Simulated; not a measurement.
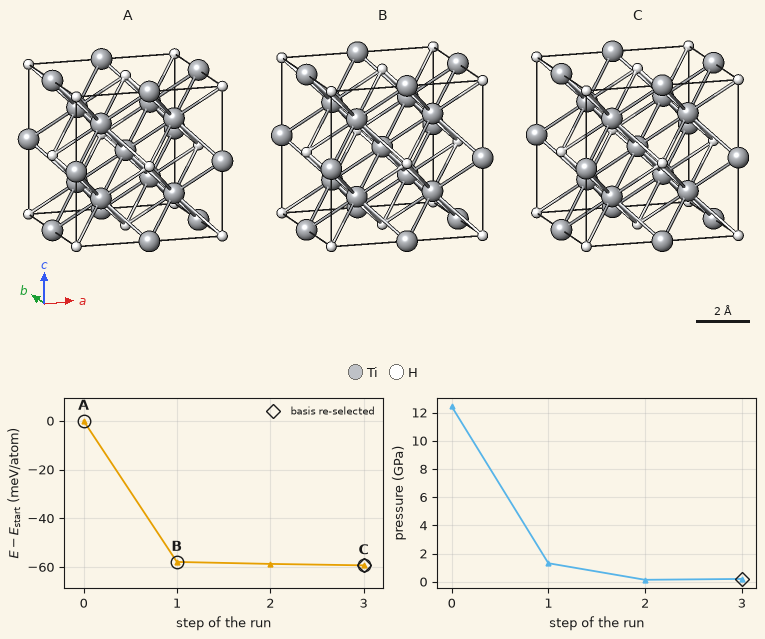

Frames of a relaxation of solid Ti3H (a generated structure, set up in Fm-3m) (coarse preliminary run), marked on the history of the run. Style: ball-and-stick. Shown: the conventional cell (4 times the calculation's cell), slightly off an axis. Lengths and directions refer to the drawn axes.

The calculation used DFT PBE, scalar-relativistic, plane waves, PAW. Set-up: plane-wave cutoff 420 eV; k-point mesh 6 × 6 × 6; occupations gaussian; smearing width 0.1 eV; no spin polarisation; cell and atoms relaxed; force threshold 0.04 eV/Å; at most 70 steps.

**What happens along the run?**

After 2 accepted moves (3 points after the start) the energy has fallen by 59.3 meV per atom. All forces vanish by symmetry, so only the cell relaxes. Pressure: 12.44 GPa at the start and 0.20 GPa at the end. The SCF was repeated once at an unchanged geometry on a basis and grid sized afresh for the cell, which shifted the energy by 0.6 meV per atom at most. No atom moves by more than 0.005 Å relative to the cell. Cell: a = b = c 5.890 → 6.130 Å (+4.1 %). Volume +12.7 %. Some distances before and after: Ti–Ti 2.945 → 3.065 Å, H–Ti 2.550 → 2.654 Å, Ti–Ti 2.550 → 2.654 Å. The space group stays Fm-3m (No. 225). Energy changes below include the shifts from bases selected anew. From step 0 to 1: volume +11.2 %, energy −57.9 meV per atom. From step 1 to 3: volume +1.3 %, energy −1.4 meV per atom.

```csv
step,"E − E(0), meV/atom","pressure, GPa","volume, Å³/atom",note
0,0.00,12.44,12.769,
1,-57.91,1.32,14.203,
2,-58.72,0.14,14.394,
3,-59.31,0.20,14.394,"same geometry, new basis"
```

Cost: the PBE cell relaxation behind this (4 atoms in its input) took 16 s of wall time on one thread of Intel Xeon at 2.5 GHz (Skylake/Cascade Lake), with a peak memory of 0.35 GiB. Command: `dft run input.yaml --threads 1 --pin off --max-ram 2560MiB --backend cpu --events-out ev --progress --plain --runs-dir out`. The host was shared, and the program was a development build.
